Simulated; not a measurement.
# C3H3BN2 (SMILES CB(C#N)C#N) at HF/STO-3G

What is the electronic atomisation energy of C3H3BN2 at HF/STO-3G? 

Program for the calculation: unnamed code.

69 further runs of the same task are left out: 69 set aside as unsound or not needed.

## (1) The structure to begin with

C3H3BN2: 9 atoms, total charge 0, spin state singlet. SMILES: `CB(C#N)C#N`. The coordinates come from a PBE0-D4/def2-TZVP relaxation.

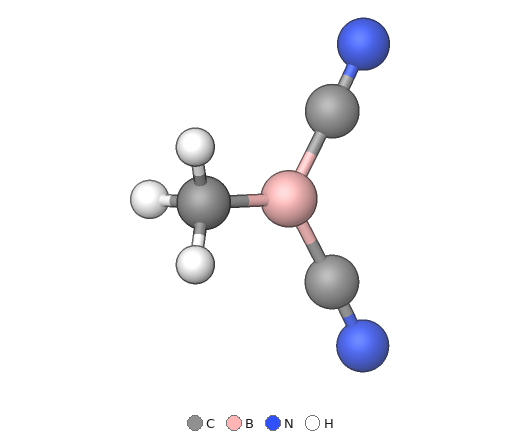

The structure, seen from a chosen angle (carbon grey, boron pink, nitrogen blue, hydrogen white).

## (2) A single-point energy at HF/STO-3G

The input, in.yaml:

```yaml
crystal:
  periodic: [false, false, false]
  atoms:
    - {symbol: C, position_ang: [-0.394000, -0.580900, 0.985200]}
    - {symbol: B, position_ang: [0.161500, 0.158400, -0.251000]}
    - {symbol: C, position_ang: [0.828000, -0.599000, -1.404100]}
    - {symbol: "N", position_ang: [1.327400, -1.198500, -2.252300]}
    - {symbol: C, position_ang: [0.022200, 1.676300, -0.406500]}
    - {symbol: "N", position_ang: [-0.094800, 2.819700, -0.490600]}
    - {symbol: H, position_ang: [-1.433900, -0.843700, 0.730200]}
    - {symbol: H, position_ang: [0.116700, -1.521300, 1.194100]}
    - {symbol: H, position_ang: [-0.444700, 0.042800, 1.878000]}
basis:
  gaussian:
    orbitals: STO-3G
output:
  orbitals: {seedname: orbitals}
accuracy: high
hamiltonian:
  xc: hf
```

On the command line:

```
dft run in.yaml --threads 1 --pin off --max-ram 3480MiB --events-out events.jsonl --progress --plain --runs-dir runs
```

The log of the run:

```text
Warning: RAYON_NUM_THREADS=1 ignored (pool sized by the plan → 1); use --threads N
Functional definition: HF
  name "HF"
  exchange = exact_x
  correlation = 0
672 factors; integrals over basis functions are off by at most 3.8e-8 eV
mean field evaluation 1: about -6682.5345 eV, gradient 4.6e1 eV
mean field evaluation 2: about -6682.6151 eV, gradient 4.6e1 eV
mean field evaluation 4: about -6688.6955 eV, gradient 3.2e0 eV
mean field evaluation 8: about -6688.7545 eV, gradient 5.8e-2 eV
mean field -6688.75108935 eV, -245.8070687351 hartree, gradient 5.3e-9 eV, S^2 0.000000; 0 other end points of the search recorded, 0 dependent functions left out
reference -6688.75108935 eV, -245.8070687351 hartree; 20, 20 occupied and 13, 13 virtual orbitals, 672 factors
Total energy: -6688.75108935 eV, -245.8070687351 hartree
```

Wall time 0.2 s (1 thread of AMD EPYC 9R45 (Zen 5), shared host).

## (3) The B atom at the same level

The input, job.yaml:

```yaml
crystal:
  periodic: [false, false, false]
  atoms:
    - symbol: B
      position_ang: [0.000000, 0.000000, 0.000000]
basis:
  gaussian:
    orbitals: STO-3G
magnetization:
  spin_polarized: true
  initial_magnetization: 1
hamiltonian:
  xc: hf
accuracy: high
```

Run the same way, it converges to -24.14899 Eh (log not shown).

## (4) The C atom

The input, input.yaml:

```yaml
crystal:
  periodic: [false, false, false]
  atoms:
    - {symbol: C, position_ang: [0.000000, 0.000000, 0.000000]}
basis:
  gaussian:
    orbitals: STO-3G
hamiltonian:
  xc: hf
magnetization:
  spin_polarized: true
  initial_magnetization: 2
accuracy: high
```

Run the same way, it converges to -37.19839 Eh (log not shown).

## (5) The H atom, same level

The input, molecule.yaml:

```yaml
basis:
  gaussian:
    orbitals: STO-3G
crystal:
  periodic: [false, false, false]
  atoms:
    - {symbol: H, position_ang: [0.000000, 0.000000, 0.000000]}
magnetization:
  spin_polarized: true
  initial_magnetization: 1
hamiltonian:
  xc: hf
accuracy: high
```

On the command line:

```
dft run molecule.yaml --threads 1 --pin off --max-ram 3480MiB --events-out events.jsonl --progress --plain --runs-dir runs
```

The log of the run:

```text
Warning: RAYON_NUM_THREADS=1 ignored (pool sized by the plan → 1); use --threads N
[... 4 set-up lines as earlier in the session ...]
1 factors; integrals over basis functions are off by at most 4.6e-10 eV
mean field evaluation 1: about -12.6963 eV, gradient 0.0e0 eV
mean field evaluation 2: about -12.6963 eV, gradient 0.0e0 eV
mean field -12.69633895 eV, -0.4665818504 hartree, gradient 0.0e0 eV, S^2 0.750000; 0 other end points of the search recorded, 0 dependent functions left out
reference -12.69633895 eV, -0.4665818504 hartree; 1, 0 occupied and 0, 1 virtual orbitals, 1 factors
Total energy: -12.69633895 eV, -0.4665818504 hartree
```

Wall time 0.02 s (1 thread of AMD EPYC 9R45 (Zen 5), shared host).

## (6) The N atom

The input, in.yaml:

```yaml
crystal:
  periodic: [false, false, false]
  atoms:
    - {symbol: "N", position_ang: [0.000000, 0.000000, 0.000000]}
basis:
  gaussian: {orbitals: STO-3G}
hamiltonian: {xc: hf}
accuracy: high
magnetization: {spin_polarized: true, initial_magnetization: 3}
```

Run the same way, it converges to -53.71901 Eh (log not shown).

## (7) What came out

Level: HF/STO-3G.

| quantity | value |
| --- | --- |
| molecule: total energy | -245.80707 Eh |
| molecule: HOMO energy | -11.65 eV |
| molecule: LUMO energy | 3.24 eV |
| molecule: HOMO–LUMO gap | 14.90 eV |
| B atom: total energy | -24.14899 Eh |
| B atom: ⟨S²⟩ | 0.750 |
| C atom: total energy | -37.19839 Eh |
| C atom: ⟨S²⟩ | 2.000 |
| H atom: total energy | -0.46658 Eh |
| H atom: ⟨S²⟩ | 0.750 |
| N atom: total energy | -53.71901 Eh |
| N atom: ⟨S²⟩ | 3.750 |
| electronic atomisation energy | 33.338 eV |

Taking the molecule apart into free atoms costs 33.34 eV (3217 kJ/mol), before zero-point energy and without spin-orbit coupling. Hartree–Fock lacks the correlation of the bonding pairs, which as a rule makes this value much too low; in minimal bases other errors can mask that. In a minimal basis such a difference can be off by several eV, whatever the method.
